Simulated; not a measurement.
# Run report: CH6FNOSn (charge +1), single-point calculation

The run: single-point calculation of CH6FNOSn, charge +1, multiplicity 2. Method and program: UKS wB97/def2-SVP.

The geometry comes from this level: PBE0-D4/def2-TZVP.

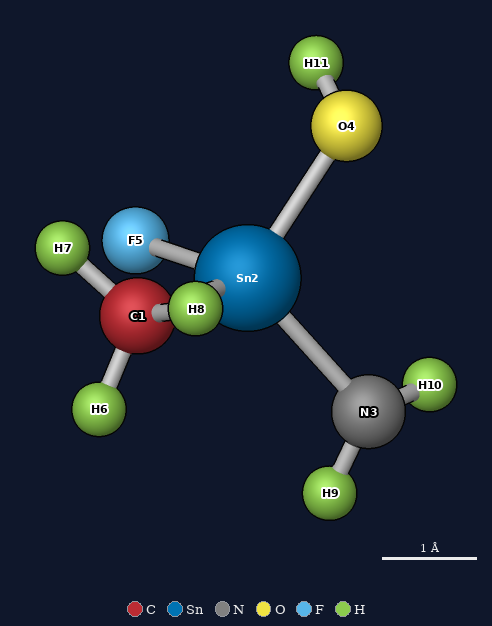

Fig. 1: The structure (ball-and-stick view, seen at a tilt; atoms are numbered from 1 in the order of the input). Sticks mark near contacts.

## Input
```yaml
crystal:
  periodic: [false, false, false]
  atoms:
    - {symbol: C, position_ang: [-1.301750, 1.145849, -0.475551]}
    - {symbol: Sn, position_ang: [0.205528, -0.112780, 0.301881]}
    - {symbol: N, position_ang: [1.341492, -1.035374, -1.061773]}
    - {symbol: O, position_ang: [-0.444108, -1.530845, 1.475104]}
    - {symbol: F, position_ang: [1.283730, 0.949907, 1.509037]}
    - {symbol: H, position_ang: [-0.883461, 1.787561, -1.250196]}
    - {symbol: H, position_ang: [-1.698712, 1.758354, 0.332561]}
    - {symbol: H, position_ang: [-2.095807, 0.531648, -0.898729]}
    - {symbol: H, position_ang: [1.906288, -0.424065, -1.636181]}
    - {symbol: H, position_ang: [1.940153, -1.747655, -0.664325]}
    - {symbol: H, position_ang: [-0.187955, -1.379699, 2.388771]}
basis:
  gaussian: {orbitals: def2-SVP, final_grid: {core_spheres: 8, valence_spheres: 7, degree: 23}}
total_charge: 1
magnetization: {spin_polarized: true, initial_magnetization: 1}
hamiltonian: {xc: {name: wB97}}
outputs: {forces: true}
```

Run on 4 threads of Intel Xeon, 15 GiB of memory available, shared host.

Run as:
```bash
dft run in.yaml --threads 4 --pin off --events-out ev --progress --plain --max-ram 10444MiB
```

## What the program printed
```
Error: YAML parse error: error: line 20 column 1: unknown field `outputs`, expected one of crystal, accuracy, basis, kpoints, hamiltonian, magnetization, projection, total_charge, correlation, batch, efield, external_charges, scf, relax, neb, saddle, md, ramp, phonons, dielectric, real_time, elastic, magnetic_configurations, gw, evaluate, workflow, output, checkpoint, execution
  --> <input>:20:1
   |
18 | magnetization: {spin_polarized: true, initial_magnetization: 1}
19 | hamiltonian: {xc: {name: wB97}}
20 | outputs: {forces: true}
   | ^ unknown field `outputs`, expected one of crystal, accuracy, basis, kpoints, hamiltonian, magnetization, projection, total_charge, correlation, batch, efield, external_charges, scf, relax, neb, saddle, md, ramp, phonons, dielectric, real_time, elastic, magnetic_configurations, gw, evaluate, workflow, output, checkpoint, execution
```

## Outcome

- outcome: refused by the program

This input holds a deliberate fault: key. The program refused the input: “YAML parse error: error: line 20 column 1: unknown field `outputs`, expected one of crystal, accuracy, basis, kpoints, hamiltonian, magnetization, projection, total_charge, correlation, batch, efield, external_charges, scf, relax, neb, saddle, md, ramp, phonons, dielectric, real_time, elastic, magnetic_configurations, …”

The run behind this (11 atoms in its input) lasted 0.05 s of wall time on 4 threads of Intel Xeon Platinum 8488C. The machine was shared with other jobs. The program was a development build.
